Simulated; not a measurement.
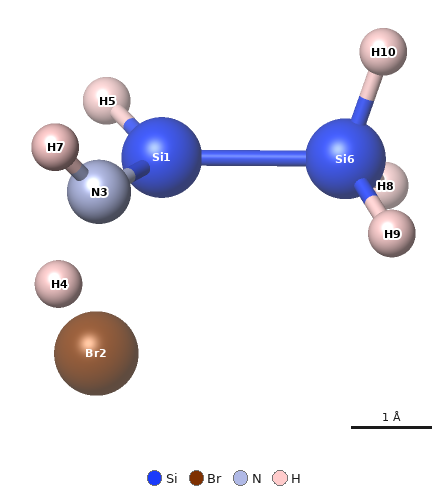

**Figure 1.** The input geometry (ball-and-stick view, seen at a tilt; atoms are numbered from 1 in the order of the input). Bond lengths as drawn: H–N 1.01 Å, H–Si 1.46 to 1.47 Å, N–Si 1.68 Å and Si–Si 2.31 Å.

## Geometry relaxation of Si2NH6Br

System: Si2NH6Br.
Method: RKS PBE0-D4/def2-SVP.

The input holds or restrains some coordinates. It belongs to a series of runs on one base structure; here: pulled along the bonds that form and break, towards end B. Figures and captions count atoms from 1; the log counts them from 0 in places.

Input:
```yaml
crystal:
  periodic: [false, false, false]
  atoms:
    - { symbol: Si, position_ang: [-0.3692, -0.0882, -0.6245] }
    - { symbol: Br, position_ang: [1.9173, 0.8431, -1.7174] }
    - { symbol: "N", position_ang: [0.4346, -1.5516, -0.8314] }
    - { symbol: H, position_ang: [1.5016, -1.0948, -1.4854] }
    - { symbol: H, position_ang: [-1.2654, 0.4516, -1.6582] }
    - { symbol: Si, position_ang: [-0.5265, 0.8237, 1.4962] }
    - { symbol: H, position_ang: [0.0718, -2.4528, -1.0935] }
    - { symbol: H, position_ang: [-0.5434, 2.288, 1.4409] }
    - { symbol: H, position_ang: [0.5675, 0.411, 2.375] }
    - { symbol: H, position_ang: [-1.7883, 0.3698, 2.0984] }
basis:
  gaussian: { orbitals: def2-SVP }
hamiltonian:
  xc: pbe0
  dispersion: d4
relax:
  f_tol: 0.15
  max_steps: 25
  restrain:
    - { distance: [3, 1], at: 1.51, k: 30.0 }
    - { distance: [0, 1], at: 3.61, k: 30.0 }
    - { distance: [3, 2], at: 2.32, k: 30.0 }
```

Launched with:
```bash
dft run input.yaml --threads 2 --pin off --max-ram 3072MiB --backend cpu --events-out ev --progress --plain --runs-dir out
```

What the program printed:
```
The last accepted step is kept in [file] (removed where the run ends without a failure and the disk answers)
Engine: dft, x86_64-unknown-linux-gnu
Functional definition: PBE0
  parameter a = 0.25
  parameter kappa = 0.804
  parameter beta = 0.06672455060314922
  exchange = (1 - a)*pbe_x(kappa = kappa, mu = beta*pi^2/3) + a*exact_x
  correlation = pbe_c(beta = beta)
1163 factors; integrals over basis functions are off by at most 5.6e-4 eV
mean field evaluation 1: about -87351.9777 eV, gradient 5.1e1 eV
mean field evaluation 2: about -87308.8298 eV, gradient 1.1e2 eV
mean field evaluation 4: about -87357.1632 eV, gradient 1.2e1 eV
mean field evaluation 8: about -87357.5104 eV, gradient 2.0e-1 eV
mean field evaluation 16: about -87357.5106 eV, gradient 3.6e-5 eV
mean field -87357.51057494 eV, -3210.3293005818 hartree, gradient 3.6e-5 eV, S^2 0.000000; 0 other end points of the search recorded, 0 dependent functions left out
the calculation of the forces begins
reference -87357.51060368 eV, -3210.3293016380 hartree; 38, 38 occupied and 74, 74 virtual orbitals, 1163 factors
relax step   1: F+E_penalty+E_count = -87357.72974610 eV  Δ(F+E_penalty+E_count) = +0.000e0 eV  max|allowed force component| = 3.476e0 eV/Å  E_restraint = 30.59320484 eV  max|allowed force component, restraints' pulls added| = 2.329e1 eV/Å  Δτ_max = 0.0000 Å  (26 SCF iters, accepted)
  distance H 3 - Br 1 = 1.9955 Å
  distance Si 0 - Br 1 = 2.7000 Å
  distance H 3 - N 2 = 1.3322 Å
these checks for a lower state are left out or cut short: starts, cluster_reference, orbital_swaps, neighbouring_geometries, increment
1163 factors; integrals over basis functions are off by at most 5.5e-4 eV
mean field -87356.18389308 eV, -3210.2805459224 hartree, gradient 1.0e-5 eV, S^2 0.000000; 0 other end points of the search recorded, 0 dependent functions left out
[... from here on the field's lines of each further geometry are left out, up to the last ...]
relax step   2: F+E_penalty+E_count = -87356.41368424 eV  Δ(F+E_penalty+E_count) = +1.316e0 eV  max|allowed force component| = 2.418e0 eV/Å  E_restraint = 14.49701817 eV  max|allowed force component, restraints' pulls added| = 1.816e1 eV/Å  Δτ_max = 0.1955 Å  (36 SCF iters, accepted)
relax step   3: F+E_penalty+E_count = -87356.33518068 eV  Δ(F+E_penalty+E_count) = +7.850e-2 eV  max|allowed force component| = 2.536e0 eV/Å  E_restraint = 4.92497992 eV  max|allowed force component, restraints' pulls added| = 1.135e1 eV/Å  Δτ_max = 0.1950 Å  (32 SCF iters, accepted)
relax step   4: F+E_penalty+E_count = -87356.71904006 eV  Δ(F+E_penalty+E_count) = -3.839e-1 eV  max|allowed force component| = 1.268e0 eV/Å  E_restraint = 0.34543400 eV  max|allowed force component, restraints' pulls added| = 3.608e0 eV/Å  Δτ_max = 0.1957 Å  (29 SCF iters, accepted)
relax step   5: F+E_penalty+E_count = -87356.93155710 eV  Δ(F+E_penalty+E_count) = -2.125e-1 eV  max|allowed force component| = 1.244e0 eV/Å  E_restraint = 0.01370181 eV  max|allowed force component, restraints' pulls added| = 9.848e-1 eV/Å  Δτ_max = 0.1970 Å  (28 SCF iters, accepted)
relax step   6: F+E_penalty+E_count = -87357.01066629 eV  Δ(F+E_penalty+E_count) = -7.911e-2 eV  max|allowed force component| = 8.536e-1 eV/Å  E_restraint = 0.00992956 eV  max|allowed force component, restraints' pulls added| = 4.839e-1 eV/Å  Δτ_max = 0.2000 Å  (29 SCF iters, accepted)
relax step   7: F+E_penalty+E_count = -87357.04682408 eV  Δ(F+E_penalty+E_count) = -3.616e-2 eV  max|allowed force component| = 6.808e-1 eV/Å  E_restraint = 0.03555820 eV  max|allowed force component, restraints' pulls added| = 8.660e-1 eV/Å  Δτ_max = 0.1947 Å  (28 SCF iters, accepted)
relax step   8: F+E_penalty+E_count = -87357.06463323 eV  Δ(F+E_penalty+E_count) = -1.781e-2 eV  max|allowed force component| = 7.230e-1 eV/Å  E_restraint = 0.01758541 eV  max|allowed force component, restraints' pulls added| = 1.151e-1 eV/Å  Δτ_max = 0.0797 Å  (26 SCF iters, accepted)
relax step   9: F+E_penalty+E_count = -87357.07652074 eV  Δ(F+E_penalty+E_count) = -1.189e-2 eV  max|allowed force component| = 7.211e-1 eV/Å  E_restraint = 0.01854466 eV  max|allowed force component, restraints' pulls added| = 2.200e-1 eV/Å  Δτ_max = 0.0869 Å  (26 SCF iters, accepted)
relax step  10: F+E_penalty+E_count = -87357.08882254 eV  Δ(F+E_penalty+E_count) = -1.230e-2 eV  max|allowed force component| = 8.747e-1 eV/Å  E_restraint = 0.01757323 eV  max|allowed force component, restraints' pulls added| = 5.245e-1 eV/Å  Δτ_max = 0.1952 Å  (28 SCF iters, accepted)
relax step  11: F+E_penalty+E_count = -87357.11267478 eV  Δ(F+E_penalty+E_count) = -2.385e-2 eV  max|allowed force component| = 8.283e-1 eV/Å  E_restraint = 0.01418223 eV  max|allowed force component, restraints' pulls added| = 2.363e-1 eV/Å  Δτ_max = 0.1910 Å  (28 SCF iters, accepted)
relax step  12: F+E_penalty+E_count = -87357.12371229 eV  Δ(F+E_penalty+E_count) = -1.104e-2 eV  max|allowed force component| = 9.290e-1 eV/Å  E_restraint = 0.01358739 eV  max|allowed force component, restraints' pulls added| = 3.798e-1 eV/Å  Δτ_max = 0.1949 Å  (29 SCF iters, accepted)
the calculation of the forces begins
reference -87356.90844650 eV, -3210.3071727695 hartree; 38, 38 occupied and 74, 74 virtual orbitals, 1163 factors
relax step  13: F+E_penalty+E_count = -87357.13630386 eV  Δ(F+E_penalty+E_count) = -1.259e-2 eV  max|allowed force component| = 8.871e-1 eV/Å  E_restraint = 0.01423424 eV  max|allowed force component, restraints' pulls added| = 1.473e-1 eV/Å  Δτ_max = 0.1999 Å  (29 SCF iters, accepted)
  distance H 3 - Br 1 = 1.4816 Å
  distance Si 0 - Br 1 = 3.6166 Å
  distance H 3 - N 2 = 2.3099 Å
```

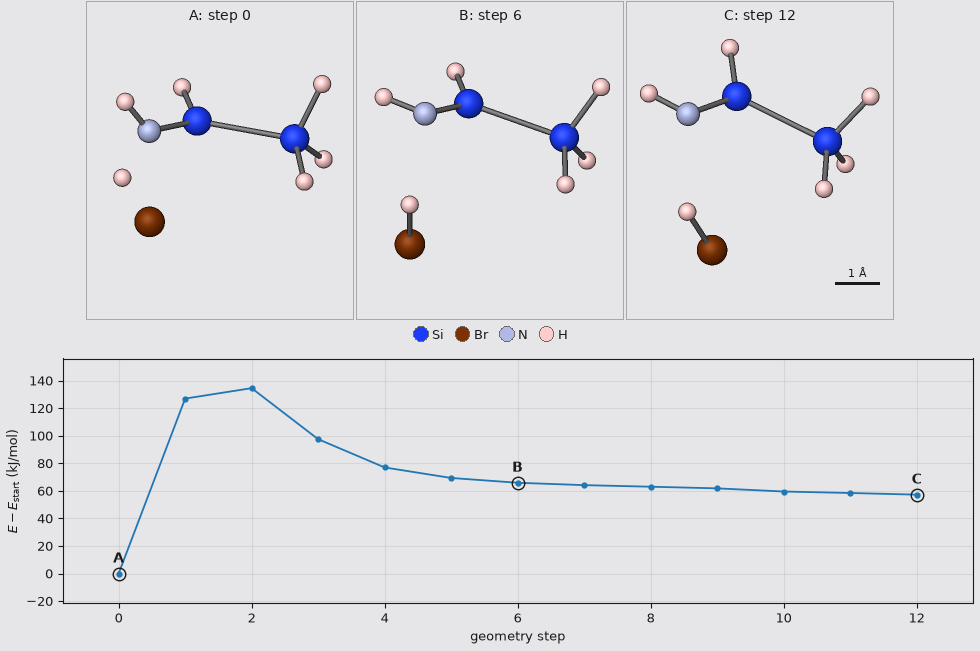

**Figure 2.** Frames of the restrained relaxation (ball-and-stick view, seen at a tilt) above the curves, on which the letters mark them (the first geometry is step 0 here and step 1 in the log).

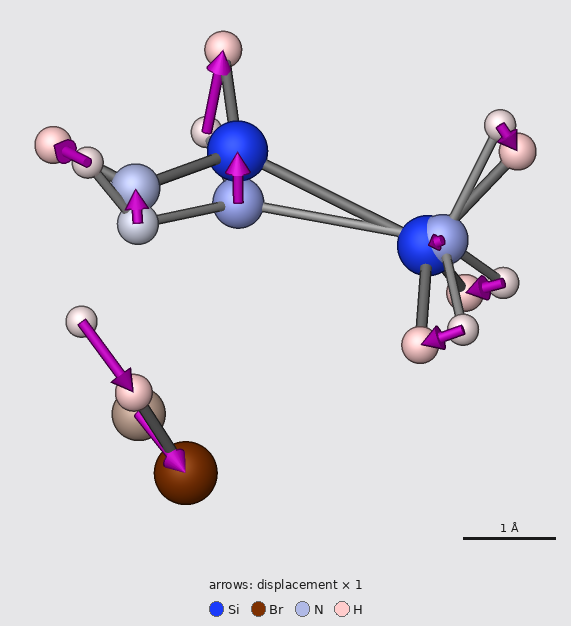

**Figure 3.** Start (faint) and end (solid) with the displacements as pink arrows, at true length (ball-and-stick view, seen at a tilt). The two geometries are laid on each other by the best rigid fit. After 12 geometry steps the energy has risen by 57.3 kJ/mol. Largest force component: 3.5 eV/Å at the start, 0.89 eV/Å at the end. H5 moves most after the best rigid fit: 0.99 Å. By element the largest moves are H 0.99 Å, Br 0.98 Å, Si 0.59 Å, N 0.39 Å. Among the contacts that change: Br2–H4 1.996 → 1.482 Å, Si1–N3 1.682 → 1.615 Å, Si1–H5 1.471 → 1.502 Å, Si6–H9 1.463 → 1.488 Å. New bonds form: Br2–H4 (2.00 → 1.48 Å). Among the angles that change: Si1–N3–H7 129.7° → 120.0°, Si1–Si6–H9 112.9° → 108.4°, H8–Si6–H9 108.3° → 111.5°. (Atoms are counted from 1 in the order of the input.)

```
1163 factors; integrals over basis functions are off by at most 1.2e-3 eV
mean field -87356.90841720 eV, -3210.3071716930 hartree, gradient 2.5e-5 eV, S^2 0.000000; 1 other end points of the search recorded, 0 dependent functions left out
the calculation of the forces begins
reference -87356.90844650 eV, -3210.3071727695 hartree; 38, 38 occupied and 74, 74 virtual orbitals, 1163 factors
Total energy: -87357.13633316 eV, -3210.3155474498 hartree
Atom 0 at    -0.872034    -0.432609    -0.579755 Å, force    -0.187595    -0.109895     0.037249 eV/Å
Atom 1 at     2.460912     0.902936    -1.012597 Å, force    -0.154325    -0.887088    -0.021529 eV/Å
Atom 2 at     0.067659    -1.713393    -0.870055 Å, force     0.354084     0.079505    -0.094109 eV/Å
Atom 3 at     2.040641    -0.517571    -0.984453 Å, force     0.011908     0.806436     0.039975 eV/Å
Atom 4 at    -2.114337    -0.105237    -1.357324 Å, force    -0.027959     0.078112     0.015157 eV/Å
Atom 5 at    -0.415821     0.856212     1.315046 Å, force     0.077411     0.006277    -0.048790 eV/Å
Atom 6 at    -0.138637    -2.329499    -1.657098 Å, force    -0.012369     0.029765     0.045135 eV/Å
Atom 7 at    -0.365785     2.304846     0.961958 Å, force     0.001375     0.005355    -0.017142 eV/Å
Atom 8 at     0.871256     0.391597     1.900670 Å, force    -0.023580    -0.002929     0.026031 eV/Å
Atom 9 at    -1.533854     0.642519     2.283708 Å, force    -0.038950    -0.005537     0.018023 eV/Å
Dipole moment:    -0.421602     0.055531    -0.044010 e Å
```

Trajectory as extended XYZ (Å, eV, eV/Å), 13 frames, from step=1 to step=13:
```
10
Properties=species:S:1:pos:R:3:forces:R:3 step=1 energy=-87357.72975
Si   -0.3692   -0.0882   -0.6245    2.2995   0.6259  -1.0630
Br    1.9173    0.8431   -1.7174   -1.1137   0.1876   0.6463
N     0.4346   -1.5516   -0.8314    3.1509   0.8215  -1.5627
H     1.5016   -1.0948   -1.4854   -3.4759  -1.5771   2.0641
H    -1.2654    0.4516   -1.6582   -0.5626   0.1266  -0.1482
Si   -0.5265    0.8237    1.4962   -0.0564   0.0795   0.0225
H     0.0718   -2.4528   -1.0935   -0.1700  -0.3294  -0.1512
H    -0.5434    2.2880    1.4409   -0.0634   0.5395  -0.1492
H     0.5675    0.4110    2.3750    0.4862  -0.2902   0.1667
H    -1.7883    0.3698    2.0984   -0.4945  -0.1840   0.1747
10
Properties=species:S:1:pos:R:3:forces:R:3 step=2 energy=-87356.41368
Si   -0.5081   -0.1512   -0.5601    2.3950  -1.4158  -1.3172
Br    2.0515    0.8126   -1.7785   -0.7196  -1.2122   0.3912
N     0.3466   -1.5855   -0.7646    1.2626   2.4175   0.0628
H     1.6184   -0.9546   -1.5556   -1.6844   0.7221   1.1401
H    -1.2748    0.4529   -1.6607   -0.5990   0.2699  -0.1381
Si   -0.5289    0.8259    1.5020    0.0166   0.3106   0.3465
H     0.0607   -2.4699   -1.0984   -0.5215  -1.1324  -0.6430
H    -0.5440    2.2931    1.4393   -0.0777   0.4712  -0.1398
H     0.5720    0.4081    2.3762    0.4052  -0.2863   0.0845
H    -1.7933    0.3681    2.1004   -0.4770  -0.1447   0.2129
10
Properties=species:S:1:pos:R:3:forces:R:3 step=3 energy=-87356.33518
Si   -0.6108   -0.2107   -0.5172    1.9823  -2.1001  -1.2231
Br    2.1521    0.7788   -1.8266   -0.4546  -2.1211   0.2019
N     0.2503   -1.6226   -0.6844   -0.5008   2.5363   1.2412
H     1.7343   -0.8135   -1.6240   -0.0461   2.2226   0.2370
H    -1.2800    0.4563   -1.6613   -0.5159   0.1939  -0.0156
Si   -0.5288    0.8298    1.5067   -0.0216   0.2341   0.3473
H     0.0497   -2.4886   -1.1103   -0.3336  -1.0929  -0.9832
H    -0.5449    2.2982    1.4378   -0.0697   0.4469  -0.1302
H     0.5760    0.4049    2.3766    0.3612  -0.2605   0.0652
H    -1.7978    0.3673    2.1027   -0.4010  -0.0592   0.2595
10
Properties=species:S:1:pos:R:3:forces:R:3 step=4 energy=-87356.71904
Si   -0.7196   -0.2887   -0.4798    1.2683  -0.3926  -0.9543
Br    2.2808    0.7424   -1.8912   -0.1832  -0.9233   0.0574
N     0.1382   -1.6553   -0.5762   -0.6183  -0.5383   0.1867
H     1.8401   -0.6601   -1.6835    0.1763   1.0408   0.0480
H    -1.2921    0.4573   -1.6569   -0.4104  -0.0863   0.1635
Si   -0.5306    0.8340    1.5135   -0.2394  -0.0178   0.2289
H     0.0524   -2.5059   -1.1480    0.0613   0.7368   0.0566
H    -0.5464    2.3083    1.4338   -0.0504   0.3039  -0.1520
H     0.5839    0.3978    2.3762    0.2596  -0.2008   0.0029
H    -1.8068    0.3698    2.1121   -0.2638   0.0776   0.3623
10
Properties=species:S:1:pos:R:3:forces:R:3 step=5 energy=-87356.93156
Si   -0.6486   -0.2899   -0.4947    0.0592  -0.1591  -0.5489
Br    2.4626    0.7292   -1.9660   -0.6050  -1.2444   0.3000
N     0.0832   -1.7257   -0.5336    0.0529  -0.3252  -0.2180
H     1.8192   -0.5882   -1.6181    0.5372   1.2303  -0.1617
H    -1.3957    0.3916   -1.6317    0.0590  -0.1404   0.2565
Si   -0.5819    0.8294    1.5438   -0.0465  -0.0647   0.1209
H     0.0754   -2.4590   -1.2575   -0.1092   0.6320   0.2991
H    -0.5597    2.3108    1.3852    0.0007   0.0423  -0.0690
H     0.5930    0.3621    2.3291    0.0279  -0.0179  -0.0106
H    -1.8475    0.4395    2.2436    0.0236   0.0471   0.0315
10
Properties=species:S:1:pos:R:3:forces:R:3 step=6 energy=-87357.01067
Si   -0.6881   -0.3257   -0.5388   -0.0404   0.4277   0.4595
Br    2.4768    0.7336   -1.9093   -0.4370  -0.8536   0.3216
N     0.0940   -1.7327   -0.5152    0.1532  -0.3094  -0.3655
H     1.8536   -0.5260   -1.4312    0.3666   0.7965  -0.1922
H    -1.5072    0.3330   -1.6032   -0.0767  -0.1078  -0.1670
Si   -0.5594    0.8039    1.5010   -0.1118   0.0160  -0.0153
H     0.0294   -2.3608   -1.3172    0.0369  -0.0399  -0.0087
H    -0.5296    2.2800    1.2834    0.0563   0.0283   0.0202
H     0.6293    0.3195    2.2554    0.0463   0.0320  -0.0341
H    -1.7988    0.4751    2.2753    0.0065   0.0102  -0.0184
10
Properties=species:S:1:pos:R:3:forces:R:3 step=7 energy=-87357.04682
Si   -0.7046   -0.3930   -0.5092   -0.0937   0.0290  -0.1257
Br    2.4820    0.7717   -1.7855   -0.3460  -0.6808   0.3462
N     0.0678   -1.8118   -0.6285    0.1255   0.1451  -0.1256
H     1.8945   -0.4701   -1.2493    0.2559   0.5651  -0.2580
H    -1.6005    0.2302   -1.5405   -0.0438  -0.0537  -0.0437
Si   -0.5420    0.8359    1.4746    0.1355  -0.1222   0.0953
H    -0.0377   -2.3806   -1.4752   -0.0175   0.1612   0.1852
H    -0.4842    2.3116    1.2495   -0.0294  -0.0501  -0.1268
H     0.6897    0.3831    2.1829   -0.0380  -0.0072   0.0522
H    -1.7651    0.5228    2.2812    0.0515   0.0137   0.0008
10
Properties=species:S:1:pos:R:3:forces:R:3 step=8 energy=-87357.06463
Si   -0.7098   -0.3483   -0.5174   -0.0639  -0.1486   0.0243
Br    2.4853    0.7413   -1.8119   -0.3151  -0.7230   0.3269
N     0.0894   -1.7529   -0.6176    0.1704   0.1541  -0.0818
H     1.9309   -0.5254   -1.2936    0.2143   0.6455  -0.2184
H    -1.6435    0.2219   -1.5445   -0.0303   0.0195  -0.0199
Si   -0.5472    0.8237    1.4966    0.0503  -0.0159  -0.0589
H    -0.0057   -2.3327   -1.4526   -0.0373   0.0325   0.0172
H    -0.4934    2.2905    1.2219   -0.0051   0.0000   0.0184
H     0.6695    0.3665    2.2249   -0.0026   0.0061  -0.0022
H    -1.7755    0.5153    2.2943    0.0194   0.0297  -0.0055
10
Properties=species:S:1:pos:R:3:forces:R:3 step=9 energy=-87357.07652
Si   -0.7317   -0.3585   -0.5332   -0.0582  -0.1217   0.1153
Br    2.4850    0.7650   -1.7479   -0.2831  -0.7211   0.3316
N     0.0966   -1.7470   -0.6400    0.1086   0.1242  -0.1652
H     1.9705   -0.5176   -1.2306    0.1680   0.6385  -0.2332
H    -1.7157    0.1752   -1.5321   -0.0256   0.0161  -0.0235
Si   -0.5313    0.8213    1.4726    0.0351   0.0437  -0.0419
H    -0.0401   -2.3221   -1.4744    0.0311   0.0181   0.0464
H    -0.4729    2.2879    1.1974    0.0099  -0.0002   0.0086
H     0.6879    0.3591    2.1930    0.0108  -0.0015  -0.0202
H    -1.7484    0.5366    2.2954    0.0033   0.0039  -0.0178
10
Properties=species:S:1:pos:R:3:forces:R:3 step=10 energy=-87357.08882
Si   -0.7982   -0.3986   -0.5399    0.0103  -0.2185  -0.0262
Br    2.4567    0.8197   -1.5651   -0.2260  -0.8747   0.3816
N     0.1011   -1.7454   -0.7090   -0.0905   0.2956  -0.2673
H     2.0538   -0.5187   -1.0724    0.0792   0.8029  -0.3129
H    -1.8778    0.0782   -1.4830    0.0976  -0.0552   0.0902
Si   -0.4990    0.8287    1.4249    0.0195   0.0155  -0.0541
H    -0.0758   -2.2923   -1.5600    0.0785   0.0388   0.1897
H    -0.4181    2.2881    1.1182    0.0137  -0.0110  -0.0093
H     0.7472    0.3451    2.0845   -0.0231   0.0116   0.0112
H    -1.6899    0.5951    2.3020    0.0409  -0.0049  -0.0029
10
Properties=species:S:1:pos:R:3:forces:R:3 step=11 energy=-87357.11267
Si   -0.8267   -0.4209   -0.5649   -0.1159  -0.1128   0.0044
Br    2.4464    0.8840   -1.3855   -0.2449  -0.8283   0.3442
N     0.0840   -1.7485   -0.7618    0.0107   0.1176  -0.2359
H     2.0029   -0.4567   -0.9416    0.1083   0.7131  -0.3134
H    -1.9538    0.0295   -1.4546    0.0264  -0.0382   0.0090
Si   -0.4640    0.8257    1.3711    0.1006   0.0092  -0.0184
H    -0.1089   -2.3334   -1.5832    0.1108   0.1097   0.1898
H    -0.3643    2.2774    1.0448   -0.0024   0.0225  -0.0116
H     0.8027    0.3220    1.9735   -0.0246   0.0214   0.0519
H    -1.6183    0.6208    2.3024    0.0311  -0.0141  -0.0200
10
Properties=species:S:1:pos:R:3:forces:R:3 step=12 energy=-87357.12371
Si   -0.8898   -0.4449   -0.5743   -0.0009   0.0059  -0.0041
Br    2.4017    0.9306   -1.2016   -0.2181  -0.9290   0.2597
N     0.0583   -1.7382   -0.7889    0.1672   0.0150  -0.3641
H     1.9721   -0.4512   -0.8665    0.0889   0.8090  -0.2606
H    -2.0453   -0.0261   -1.4434    0.0185  -0.0252   0.0509
Si   -0.4102    0.8276    1.3191   -0.0738  -0.0184   0.0748
H    -0.0883   -2.3246   -1.6187    0.0228   0.0787   0.2629
H    -0.3056    2.2753    0.9805   -0.0093   0.0245  -0.0223
H     0.8547    0.3154    1.9183   -0.0297   0.0001  -0.0131
H    -1.5476    0.6360    2.2755    0.0346   0.0394   0.0160
10
Properties=species:S:1:pos:R:3:forces:R:3 step=13 energy=-87357.13630
Si   -0.8720   -0.4326   -0.5798   -0.1876  -0.1099   0.0372
Br    2.4609    0.9029   -1.0126   -0.1543  -0.8871  -0.0215
N     0.0677   -1.7134   -0.8701    0.3541   0.0795  -0.0941
H     2.0406   -0.5176   -0.9845    0.0119   0.8064   0.0400
H    -2.1143   -0.1052   -1.3573   -0.0280   0.0781   0.0152
Si   -0.4158    0.8562    1.3150    0.0774   0.0063  -0.0488
H    -0.1386   -2.3295   -1.6571   -0.0124   0.0298   0.0451
H    -0.3658    2.3048    0.9620    0.0014   0.0054  -0.0171
H     0.8713    0.3916    1.9007   -0.0236  -0.0029   0.0260
H    -1.5339    0.6425    2.2837   -0.0389  -0.0055   0.0180
```

Summary:

| quantity | value |
| --- | --- |
| outcome | converged under the restraints of the input |
| total energy | −87357.1363 eV |
| mean-field energy | −87356.9084 eV |
| largest force (length of the vector) at the end, held atoms and coordinates included | 0.901 eV/Å |
| hardware | 2 threads of Intel Xeon (Granite Rapids), 16 GiB of memory available, shared host |
| wall time | 24 s (CPU time 47 s) |
| peak memory | 0.29 GiB |
